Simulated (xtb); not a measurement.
**CH3BClFOSi: geometry relaxation (part 1 of 3)**

The run: geometry relaxation of CH3BClFOSi. Method and program: GFN2-xTB (xtb 6.7.1).

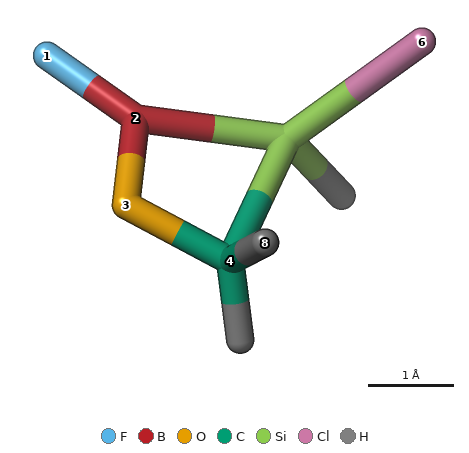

Fig. 1: The input geometry (stick view, seen at a tilt; atoms are numbered from 1 in the order of the input).

The input (geom.xyz)
```
9

F      2.40205000     0.20544000     1.20748000
B      1.23572000     0.04989000     0.56152000
O      1.07145000    -0.87928000    -0.35674000
C     -0.28170000    -0.88799000    -0.73789000
Si    -0.51344000     0.65693000     0.53834000
Cl    -1.19421000     2.45829000    -0.41488000
H     -0.86595000    -1.67729000    -0.62049000
H     -0.31698000    -0.45691000    -1.75626000
H     -1.64996000     0.29498000     1.49750000
```

Command:
```bash
xtb geom.xyz --gfn 2 --opt tight -P 1 > geom.out
```

What the program printed
```
* xtb version 6.7.1
   ID    Z sym.   atoms
    1    9 F      1
    2    5 B      2
    3    8 O      3
    4    6 C      4
    5   14 Si     5
    6   17 Cl     6
    7    1 H      7-9

           -------------------------------------------------
          |                Calculation Setup                |
           -------------------------------------------------

          program call               : xtb geom.xyz --gfn 2 --opt tight -P 1
          coordinate file            : geom.xyz
          omp threads                :                     1

           -------------------------------------------------
          |                 G F N 2 - x T B                 |
           -------------------------------------------------

      * Hamiltonian:
        H0-scaling (s, p, d)           1.850000    2.230000    2.230000
        zeta-weighting                 0.500000
      * Dispersion:
        s8                             2.700000
        a1                             0.520000
        a2                             5.000000
        s9                             5.000000
      * Repulsion:
        kExp                           1.500000    1.000000
        rExp                           1.000000
      * Coulomb:
        alpha                          2.000000
        third order                    shell-resolved
        anisotropic                    true
        a3                             3.000000
        a5                             4.000000
        cn-shift                       1.200000
        cn-exp                         4.000000
        max-rad                        5.000000

          ...................................................
          :                      SETUP                      :
          :.................................................:
          :  # basis functions                  39          :
          :  # atomic orbitals                  37          :
          :  # shells                           17          :
          :  # electrons                        34          :
          :  max. iterations                   250          :
          :  Hamiltonian                  GFN2-xTB          :
          :  restarted?                      false          :
          :  GBSA solvation                  false          :
          :  PC potential                    false          :
          :  electronic temp.          300.0000000     K    :
          :  accuracy                    1.0000000          :
          :  -> integral cutoff          0.2500000E+02      :
          :  -> integral neglect         0.1000000E-07      :
          :  -> SCF convergence          0.1000000E-05 Eh   :
          :  -> wf. convergence          0.1000000E-03 e    :
          :  Broyden damping             0.4000000          :
          :  net charge                          0          :
          :  unpaired electrons                  0          :
          ...................................................

 iter      E             dE          RMSdq      gap      omega  full diag
   1    -19.9765876 -0.199766E+02  0.100E+01    3.99       0.0  T
   2    -20.1359478 -0.159360E+00  0.563E+00    2.92       1.0  T
   3    -20.1485847 -0.126368E-01  0.340E+00    3.81       1.0  T
   4    -20.1567763 -0.819164E-02  0.160E+00    3.27       1.0  T
   5    -20.1633857 -0.660936E-02  0.638E-01    3.49       1.0  T
   6    -20.1632979  0.877502E-04  0.251E-01    3.52       1.0  T
   7    -20.1635160 -0.218140E-03  0.887E-02    3.51       1.0  T
   8    -20.1635177 -0.167739E-05  0.403E-02    3.50       1.0  T
   9    -20.1635219 -0.417421E-05  0.215E-02    3.51       1.5  T
  10    -20.1635238 -0.189155E-05  0.112E-02    3.50       3.0  T
  11    -20.1635241 -0.274442E-06  0.608E-03    3.50       5.5  T
  12    -20.1635240  0.427617E-07  0.568E-03    3.50       5.9  T
  13    -20.1635241 -0.664985E-07  0.361E-03    3.51       9.2  T
  14    -20.1635242 -0.719592E-07  0.718E-04    3.50      46.4  T
  15    -20.1635242 -0.701700E-09  0.529E-04    3.51      63.0  T

   *** convergence criteria satisfied after 15 iterations ***

         #    Occupation            Energy/Eh            Energy/eV
      -------------------------------------------------------------
         1        2.0000           -1.0573076             -28.7708
       ...           ...                  ...                  ...
        11        2.0000           -0.5131014             -13.9622
        12        2.0000           -0.4662542             -12.6874
        13        2.0000           -0.4624585             -12.5841
        14        2.0000           -0.4450769             -12.1112
        15        2.0000           -0.4417947             -12.0218
        16        2.0000           -0.4149296             -11.2908
        17        2.0000           -0.4020074             -10.9392 (HOMO)
        18                         -0.2732004              -7.4342 (LUMO)
        19                         -0.2363135              -6.4304
        20                         -0.1809977              -4.9252
        21                         -0.1369788              -3.7274
        22                         -0.0957441              -2.6053
       ...                                ...                  ...
        37                          1.0680771              29.0639
      -------------------------------------------------------------
                  HL-Gap            0.1288070 Eh            3.5050 eV
             Fermi-level           -0.3376039 Eh           -9.1867 eV

 SCC (total)                   0 d,  0 h,  0 min,  0.017 sec
 SCC setup                      ...        0 min,  0.000 sec (  0.796%)
 Dispersion                     ...        0 min,  0.000 sec (  0.328%)
 classical contributions        ...        0 min,  0.000 sec (  0.112%)
 integral evaluation            ...        0 min,  0.003 sec ( 15.297%)
 iterations                     ...        0 min,  0.010 sec ( 55.645%)
 molecular gradient             ...        0 min,  0.005 sec ( 26.533%)
 printout                       ...        0 min,  0.000 sec (  1.180%)

         :::::::::::::::::::::::::::::::::::::::::::::::::::::
         ::                     SUMMARY                     ::
         :::::::::::::::::::::::::::::::::::::::::::::::::::::
         :: total energy             -20.041377613052 Eh    ::
         :: gradient norm              0.185736584319 Eh/a0 ::
         :: HOMO-LUMO gap              3.505016255426 eV    ::
         ::.................................................::
         :: SCC energy               -20.163517040994 Eh    ::
         :: -> isotropic ES            0.072803591915 Eh    ::
         :: -> anisotropic ES         -0.001673688304 Eh    ::
         :: -> anisotropic XC         -0.004636099668 Eh    ::
         :: -> dispersion             -0.005705808278 Eh    ::
         :: repulsion energy           0.122139427942 Eh    ::
         :: add. restraining           0.000000000000 Eh    ::
         :: total charge               0.000000000000 e     ::
         :::::::::::::::::::::::::::::::::::::::::::::::::::::

      -----------------------------------------------------------
     |                   =====================                   |
     |                        A N C O P T                        |
     |                   =====================                   |
     |               Approximate Normal Coordinate               |
     |                Rational Function Optimizer                |
      -----------------------------------------------------------
      -----------------------------------------------------------
     |                   =====================                   |
     |                        A N C O P T                        |
     |                   =====================                   |
     |               Approximate Normal Coordinate               |
     |                Rational Function Optimizer                |
      -----------------------------------------------------------

          ...................................................
          :                      SETUP                      :
          :.................................................:
          :   optimization level             tight          :
          :   max. optcycles                   200          :
          :   ANC micro-cycles                  20          :
          :   degrees of freedom                21          :
          :.................................................:
          :   RF solver                   davidson          :
          :   write xtbopt.log                true          :
          :   linear?                        false          :
          :   energy convergence         0.1000000E-05 Eh   :
          :   grad. convergence          0.8000000E-03 Eh/α :
          :   maxmium RF displ.          1.0000000          :
          :   Hlow (freq-cutoff)         0.1000000E-01      :
          :   Hmax (freq-cutoff)         5.0000000          :
          :   S6 in model hess.         20.0000000          :
          ...................................................

generating ANC from exact Hessian ...
Using Lindh-Hessian (1995)
 Shifting diagonal of input Hessian by    7.7655709754389131E-003
 Lowest  eigenvalues of input Hessian
    0.000000    0.000000    0.000000    0.000000    0.000000    0.000000
    0.010000    0.013475    0.015769    0.020881    0.024537    0.042265
    0.070151    0.084236    0.110385    0.150055    0.192441    0.208547
 Highest eigenvalues
    0.635214    0.806499    1.227545    1.442373    1.601593    1.909799

........................................................................
.............................. CYCLE    1 ..............................
........................................................................

 iter      E             dE          RMSdq      gap      omega  full diag
   1    -20.1635242 -0.201635E+02  0.204E-04    3.50       0.0  T
   2    -20.1635242 -0.498623E-10  0.135E-04    3.50     246.8  T
   3    -20.1635242 -0.324079E-10  0.103E-04    3.50     323.2  T
     SCC iter.                  ...        0 min,  0.003 sec
     gradient                   ...        0 min,  0.004 sec
 * total energy  :   -20.0413776 Eh     change       -0.1386944E-08 Eh
   gradient norm :     0.1857381 Eh/α   predicted     0.0000000E+00 (-100.00%)
   displ. norm   :     0.2679556 α      lambda       -0.3839915E-01
   maximum displ.:     0.1460723 α      in ANC's #16, #11, #6, ...

........................................................................
.............................. CYCLE    2 ..............................
........................................................................

 iter      E             dE          RMSdq      gap      omega  full diag
   1    -20.1690057 -0.201690E+02  0.102E+00    3.90       0.0  T
   2    -20.1695285 -0.522752E-03  0.626E-01    3.92       1.0  T
   3    -20.1695542 -0.257780E-04  0.348E-01    3.91       1.0  T
   4    -20.1695002  0.540322E-04  0.189E-01    3.92       1.0  T
   5    -20.1696405 -0.140261E-03  0.773E-02    3.91       1.0  T
   6    -20.1696451 -0.465778E-05  0.471E-02    3.91       1.0  T
   7    -20.1696492 -0.403729E-05  0.348E-02    3.91       1.0  T
   8    -20.1696518 -0.262015E-05  0.238E-02    3.91       1.4  T
   9    -20.1696533 -0.152607E-05  0.128E-02    3.91       2.6  T
  10    -20.1696539 -0.614325E-06  0.418E-03    3.91       8.0  T
  11    -20.1696539 -0.258074E-07  0.157E-03    3.91      21.3  T
  12    -20.1696539 -0.347759E-08  0.106E-03    3.91      31.6  T
  13    -20.1696539 -0.316613E-08  0.425E-04    3.91      78.4  T
  14    -20.1696539 -0.427960E-09  0.104E-04    3.91     319.7  T
     SCC iter.                  ...        0 min,  0.009 sec
     gradient                   ...        0 min,  0.005 sec
 * total energy  :   -20.0661628 Eh     change       -0.2478523E-01 Eh
   gradient norm :     0.0592383 Eh/α   predicted    -0.2057810E-01 ( -16.97%)
   displ. norm   :     0.1728349 α      lambda       -0.6930680E-02
   maximum displ.:     0.0788723 α      in ANC's #11, #7, #15, ...

........................................................................
.............................. CYCLE    3 ..............................
........................................................................

 iter      E             dE          RMSdq      gap      omega  full diag
   1    -20.1714940 -0.201715E+02  0.566E-01    3.99       0.0  T
   2    -20.1716004 -0.106345E-03  0.372E-01    4.00       1.0  T
   3    -20.1716099 -0.946907E-05  0.165E-01    4.00       1.0  T
   4    -20.1716133 -0.345853E-05  0.711E-02    4.00       1.0  T
   5    -20.1716172 -0.389111E-05  0.342E-02    4.00       1.0  T
   6    -20.1716183 -0.107044E-05  0.240E-02    4.00       1.4  T
   7    -20.1716190 -0.685232E-06  0.158E-02    4.00       2.1  T
   8    -20.1716194 -0.390951E-06  0.940E-03    4.00       3.5  T
   9    -20.1716196 -0.218525E-06  0.676E-03    4.00       4.9  T
  10    -20.1716198 -0.219558E-06  0.213E-03    4.00      15.7  T
  11    -20.1716198 -0.422047E-08  0.611E-04    4.00      54.6  T
  12    -20.1716198 -0.236369E-09  0.273E-04    4.00     122.0  T
     SCC iter.                  ...        0 min,  0.008 sec
     gradient                   ...        0 min,  0.005 sec
 * total energy  :   -20.0698155 Eh     change       -0.3652633E-02 Eh
   gradient norm :     0.0146283 Eh/α   predicted    -0.3568857E-02 (  -2.29%)
   displ. norm   :     0.0740477 α      lambda       -0.6453744E-03
   maximum displ.:     0.0373979 α      in ANC's #4, #10, #2, ...

........................................................................
.............................. CYCLE    4 ..............................
........................................................................
```

Time and hardware: the xtb run behind this (9 atoms in its input) took 0.22 s (wall time) on one thread of Intel Xeon at 2.7 GHz. The host was shared, so the time is rough.
